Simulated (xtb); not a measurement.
# Run report: SiF₃ (charge +1), frequency calculation

- system: SiF₃, charge +1
- method: GFN1-xTB (xtb 6.7.1)

The geometry was optimised with GFN1-xTB.

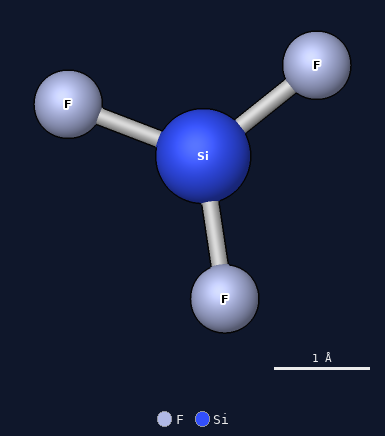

Figure 1. The input geometry (ball-and-stick view, seen on its broad side).

**Input file (mol.xyz)**
```
4

F      0.90522900     1.23461100    -0.04293100
Si    -0.00003900     0.00001100    -0.04325600
F     -1.52185600     0.16690400    -0.04223700
F      0.61627200    -1.40137700    -0.04317800
```

Launched with:
```bash
xtb --cma --dipole --gfn 1 -c 1 --hess --parallel 1 -- mol.xyz | tee xtb.out
```

**Output**
```
* xtb version 6.7.1
   ID    Z sym.   atoms
    1    9 F      1, 3, 4
    2   14 Si     2

           -------------------------------------------------
          |                Calculation Setup                |
           -------------------------------------------------

          program call               : xtb --cma --dipole --gfn 1 -c 1 --hess --parallel 1 -- mol.xyz
          coordinate file            : mol.xyz
          omp threads                :                     1

           -------------------------------------------------
          |                 G F N 1 - x T B                 |
           -------------------------------------------------

      * Hamiltonian:
        H0-scaling (s, p, d)           1.850000    2.250000    2.000000
        zeta-weighting                 0.000000
      * Dispersion:
        s8                             2.400000
        a1                             0.630000
        a2                             5.000000
        s9                             0.000000
      * Repulsion:
        kExp                           1.500000
        rExp                           1.000000
      * Coulomb:
        alpha                          2.000000
        third order                    atomic
        anisotropic                    false
      * Halogen bond correction:
        rad-scale                      1.300000
        damping                        0.440000

          ...................................................
          :                      SETUP                      :
          :.................................................:
          :  # basis functions                  22          :
          :  # atomic orbitals                  21          :
          :  # shells                            9          :
          :  # electrons                        24          :
          :  # halogen bonds                     0          :
          :  max. iterations                   250          :
          :  Hamiltonian                  GFN1-xTB          :
          :  restarted?                      false          :
          :  GBSA solvation                  false          :
          :  PC potential                    false          :
          :  electronic temp.          300.0000000     K    :
          :  accuracy                    1.0000000          :
          :  -> integral cutoff          0.2500000E+02      :
          :  -> integral neglect         0.1000000E-07      :
          :  -> SCF convergence          0.1000000E-05 Eh   :
          :  -> wf. convergence          0.2000000E-04 e    :
          :  Broyden damping             0.4000000          :
          :  net charge                          1          :
          :  unpaired electrons                  0          :
          ...................................................

 iter      E             dE          RMSdq      gap      omega  full diag
   1    -16.8671010 -0.168671E+02  0.965E+00    5.94       0.0  T
   2    -16.7936042  0.734968E-01  0.647E+00    3.90       1.0  T
   3    -16.6666338  0.126970E+00  0.571E+00    7.10       1.0  T
   4    -16.9635221 -0.296888E+00  0.849E-01    5.49       1.0  T
   5    -16.9684925 -0.497034E-02  0.424E-01    5.05       1.0  T
   6    -16.9707794 -0.228696E-02  0.107E-01    5.23       1.0  T
   7    -16.9709125 -0.133109E-03  0.245E-02    5.20       2.0  T
   8    -16.9709178 -0.529801E-05  0.834E-03    5.20       6.0  T
   9    -16.9709187 -0.843732E-06  0.994E-05    5.20     503.1  T
  10    -16.9709187 -0.116597E-09  0.150E-05    5.20    3332.0  T

   *** convergence criteria satisfied after 10 iterations ***

         #    Occupation            Energy/Eh            Energy/eV
      -------------------------------------------------------------
         1        2.0000           -1.1832984             -32.1992
       ...           ...                  ...                  ...
         6        2.0000           -0.8919093             -24.2701
         7        2.0000           -0.8796629             -23.9368
         8        2.0000           -0.8796536             -23.9366
         9        2.0000           -0.8766158             -23.8539
        10        2.0000           -0.8628131             -23.4783
        11        2.0000           -0.8628051             -23.4781
        12        2.0000           -0.8548568             -23.2618 (HOMO)
        13                         -0.6638819             -18.0651 (LUMO)
        14                         -0.5020054             -13.6603
        15                         -0.3033464              -8.2545
        16                         -0.3032667              -8.2523
        17                         -0.2824422              -7.6856
       ...                                ...                  ...
        21                          0.5261215              14.3165
      -------------------------------------------------------------
                  HL-Gap            0.1909749 Eh            5.1967 eV
             Fermi-level           -0.7593693 Eh          -20.6635 eV

 SCC (total)                   0 d,  0 h,  0 min,  0.004 sec
 SCC setup                      ...        0 min,  0.000 sec (  2.099%)
 Dispersion                     ...        0 min,  0.000 sec (  0.600%)
 classical contributions        ...        0 min,  0.000 sec (  0.491%)
 integral evaluation            ...        0 min,  0.001 sec ( 23.165%)
 iterations                     ...        0 min,  0.001 sec ( 35.148%)
 molecular gradient             ...        0 min,  0.001 sec ( 35.161%)
 printout                       ...        0 min,  0.000 sec (  3.083%)

         :::::::::::::::::::::::::::::::::::::::::::::::::::::
         ::                     SUMMARY                     ::
         :::::::::::::::::::::::::::::::::::::::::::::::::::::
         :: total energy             -16.909960006794 Eh    ::
         :: gradient norm              0.000222969074 Eh/a0 ::
         :: HOMO-LUMO gap              5.196691154033 eV    ::
         ::.................................................::
         :: SCC energy               -16.970918691077 Eh    ::
         :: -> electrostatic           0.129956643186 Eh    ::
         :: repulsion energy           0.061596115121 Eh    ::
         :: dispersion energy         -0.000637430838 Eh    ::
         :: halogen bond corr.         0.000000000000 Eh    ::
         :: add. restraining           0.000000000000 Eh    ::
         :: total charge               1.000000000000 e     ::
         :::::::::::::::::::::::::::::::::::::::::::::::::::::

           -------------------------------------------------
          |                Numerical Hessian                |
           -------------------------------------------------
step length          :   0.00500
SCC accuracy         :   0.30000
Hessian scale factor :   1.00000
frozen atoms in %    :   0.00000    0
RMS gradient         :   0.00022
estimated CPU  time      0.00 min

writing file <hessian>.

 projected vibrational frequencies (cm⁻¹)
eigval :       -0.00    -0.00    -0.00    -0.00     0.00     0.00
eigval :      233.84   233.88   247.58   769.56  1059.00  1059.09
           -------------------------------------------------
          |                Property Printout                |
           -------------------------------------------------

    * Orbital Energies and Occupations

         #    Occupation            Energy/Eh            Energy/eV
      -------------------------------------------------------------
         1        2.0000           -1.1832985             -32.1992
         2        2.0000           -1.1751802             -31.9783
         3        2.0000           -1.1751780             -31.9782
         4        2.0000           -0.9312886             -25.3417
         5        2.0000           -0.8919122             -24.2702
         6        2.0000           -0.8919094             -24.2701
Molecule has the following symmetry elements: (C3) 3*(C2) (S3) 4*(sigma)
It seems to be the D3h point group
         7        2.0000           -0.8796630             -23.9368
         8        2.0000           -0.8796536             -23.9366
         9        2.0000           -0.8766159             -23.8539
        10        2.0000           -0.8628133             -23.4783
        11        2.0000           -0.8628052             -23.4781
        12        2.0000           -0.8548569             -23.2618 (HOMO)
        13                         -0.6638819             -18.0651 (LUMO)
        14                         -0.5020053             -13.6603
        15                         -0.3033463              -8.2545
        16                         -0.3032666              -8.2523
        17                         -0.2824421              -7.6856
        18                         -0.2823950              -7.6844
        19                         -0.0485964              -1.3224
        20                          0.5260045              14.3133
        21                          0.5261216              14.3165
      -------------------------------------------------------------
                  HL-Gap            0.1909750 Eh            5.1967 eV
             Fermi-level           -0.7593694 Eh          -20.6635 eV

  Mulliken/CM5 charges         n(s)   n(p)   n(d)
     1F     0.01128  0.03828   1.736  5.252  0.000
     2Si    0.96617  0.88516   0.904  0.916  1.214
     3F     0.01127  0.03827   1.736  5.252  0.000
     4F     0.01128  0.03829   1.736  5.252  0.000

Wiberg/Mayer (AO) data.
largest (>0.10) Wiberg bond orders for each atom

 ---------------------------------------------------------------------------
     #   Z sym  total        # sym  WBO       # sym  WBO       # sym  WBO
 ---------------------------------------------------------------------------
     1   9 F    1.670 --     2 Si   1.546
     2  14 Si   4.637 --     4 F    1.546     1 F    1.546     3 F    1.546
     3   9 F    1.670 --     2 Si   1.546
     4   9 F    1.670 --     2 Si   1.546
 ---------------------------------------------------------------------------

Topologies differ in total number of bonds
Writing topology from bond orders to xtbtopo.mol

 dipole moment from electron density (au)
     X       Y       Z
   0.0001   0.0003  -0.0017  total (Debye):    0.004

           -------------------------------------------------
          |               Frequency Printout                |
           -------------------------------------------------
 projected vibrational frequencies (cm⁻¹)
eigval :       -0.00    -0.00    -0.00    -0.00     0.00     0.00
eigval :      233.84   233.88   247.58   769.56  1059.00  1059.09
 reduced masses (amu)
   1: 21.13   2: 20.37   3: 19.90   4: 20.54   5: 20.38   6: 20.66   7: 20.52   8: 20.52
   9: 25.09  10: 19.00  11: 23.56  12: 23.56
 IR intensities (km·mol⁻¹)
   1:  8.16   2:  5.25   3:  3.45   4:  5.90   5:  5.28   6:  6.34   7: 45.14   8: 45.12
   9:163.38  10:  0.00  11:179.61  12:179.62
 Raman intensities (Ä⁴*amu⁻¹)
   1:  0.00   2:  0.00   3:  0.00   4:  0.00   5:  0.00   6:  0.00   7:  0.00   8:  0.00
   9:  0.00  10:  0.00  11:  0.00  12:  0.00
 output can be read by thermo (or use thermo option).
 writing <g98.out> molden fake output.
 recommended (thermochemical) frequency scaling factor: 1.0
           -------------------------------------------------
          |             Thermodynamic Functions             |
           -------------------------------------------------

d3h symmetry found (for desy threshold:  0.10E+00) used in thermo

          ...................................................
          :                      SETUP                      :
          :.................................................:
          :  # frequencies                           6      :
          :  # imaginary freq.                       0      :
          :  linear?                             false      :
          :  only rotor calc.                    false      :
          :  symmetry                              d3h      :
          :  rotational number                       6      :
          :  scaling factor                  1.0000000      :
          :  rotor cutoff                   50.0000000 cm⁻¹ :
          :  imag. cutoff                  -20.0000000 cm⁻¹ :
          :.................................................:

    mode    ω/cm⁻¹     T·S(HO)/kcal·mol⁻¹    T·S(FR)/kcal·mol⁻¹   T·S(vib)
   ------------------------------------------------------------------------
       1    233.84    -0.55137 ( 99.79%)    -0.59933 (  0.21%)    -0.55147
       2    233.88    -0.55126 ( 99.79%)    -0.59927 (  0.21%)    -0.55136
       3    247.58    -0.52110 ( 99.83%)    -0.58243 (  0.17%)    -0.52120
   ------------------------------------------------------------------------

   temp. (K)  partition function   enthalpy   heat capacity  entropy
                                   cal/mol     cal/K/mol   cal/K/mol   J/K/mol
 298.15  VIB   3.25                 1038.698      6.677      5.828
         ROT  0.983E+04              888.752      2.981     21.250
         INT  0.320E+05             1927.450      9.657     27.078
         TR   0.759E+27             1481.254      4.968     39.219
         TOT                        3408.7041    14.6256    66.2965   277.3846

       T/K    H(0)-H(T)+PV         H(T)/Eh          T*S/Eh         G(T)/Eh
   ------------------------------------------------------------------------
    298.15    0.543212E-02    0.136402E-01    0.314996E-01   -0.178594E-01
   ------------------------------------------------------------------------

         :::::::::::::::::::::::::::::::::::::::::::::::::::::
         ::                  THERMODYNAMIC                  ::
         :::::::::::::::::::::::::::::::::::::::::::::::::::::
         :: total free energy         -16.927819397314 Eh   ::
         ::.................................................::
         :: total energy              -16.909960006798 Eh   ::
         :: zero point energy           0.008208102142 Eh   ::
         :: G(RRHO) w/o ZPVE           -0.026067492658 Eh   ::
         :: G(RRHO) contrib.           -0.017859390516 Eh   ::
         :::::::::::::::::::::::::::::::::::::::::::::::::::::

           -------------------------------------------------
          | TOTAL ENERGY              -16.909960006798 Eh   |
          | TOTAL ENTHALPY            -16.896319788903 Eh   |
          | TOTAL FREE ENERGY         -16.927819397314 Eh   |
          | GRADIENT NORM               0.000222840827 Eh/α |
          | HOMO-LUMO GAP               5.196695517915 eV   |
           -------------------------------------------------

------------------------------------------------------------------------
------------------------------------------------------------------------
 total:
 *  cpu-time:     0 d,  0 h,  0 min,  0.104 sec
 * ratio c/w:     1.000 speedup
 SCF:
 *  cpu-time:     0 d,  0 h,  0 min,  0.004 sec
 * ratio c/w:     1.000 speedup
 analytical hessian:
 *  cpu-time:     0 d,  0 h,  0 min,  0.093 sec
 * ratio c/w:     1.000 speedup
```

**File vibspectrum**
```
$vibrational spectrum
#  mode     symmetry     wave number   IR intensity    selection rules
#                         cm**(-1)      (km*mol⁻¹)        IR
     1                      -0.00         0.00000          -
     2                      -0.00         0.00000          -
     3                      -0.00         0.00000          -
     4                      -0.00         0.00000          -
     5                       0.00         0.00000          -
     6                       0.00         0.00000          -
     7        a            233.84        45.13639         YES
     8        a            233.88        45.12323         YES
     9        a            247.58       163.38436         YES
    10        a            769.56         0.00003         NO
    11        a           1059.00       179.61206         YES
    12        a           1059.09       179.61834         YES
$end
```

**Standard error**
```
normal termination of xtb
```

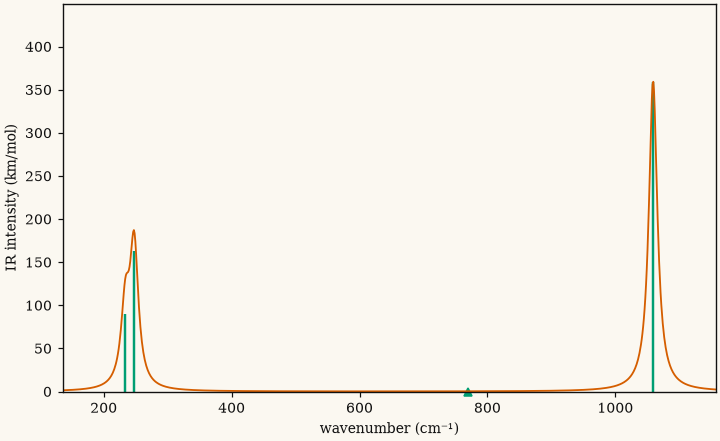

Figure 2. Harmonic infrared spectrum, unscaled: sticks (degenerate modes added up, dark ones marked on the axis) with a Lorentzian envelope of 16 cm⁻¹ full width, scaled to the tallest stick. 6 modes from 234 to 1059 cm⁻¹, none imaginary. The strongest line is at 1059 cm⁻¹ (359 km/mol). All modes, in cm⁻¹ (km/mol): 234 (45), 234 (45), 248 (163), 770 (0.0), 1059 (180), 1059 (180).

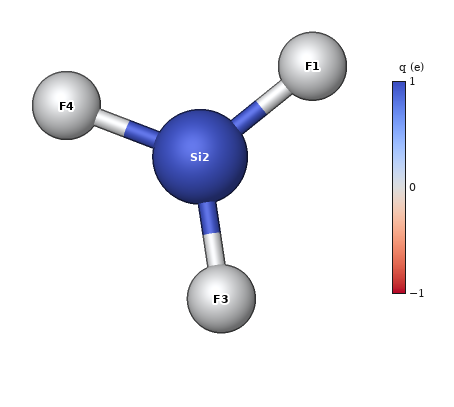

Figure 3. Mulliken charges, as the colour of each atom (ball-and-stick view, seen on its broad side; atoms are numbered from 1 in the order of the input). By element: F +0.01 and Si +0.97 e.

**Summary**

| quantity | value |
| --- | --- |
| outcome | converged |
| electrons treated | 24 |
| total energy | −16.909960 hartree |
| dispersion energy | −0.000637 hartree |
| basis functions | 22 |
| HOMO | −23.26 eV |
| LUMO | −18.07 eV |
| zero-point energy | 0.008208 hartree |
| wavenumbers, lowest and highest | 234 and 1059 cm⁻¹ |
| hardware | 1 thread of Intel Xeon @ 2.50GHz (Skylake/Cascade Lake), 16 GiB of memory available, shared host |
| peak memory | 0.07 GiB |
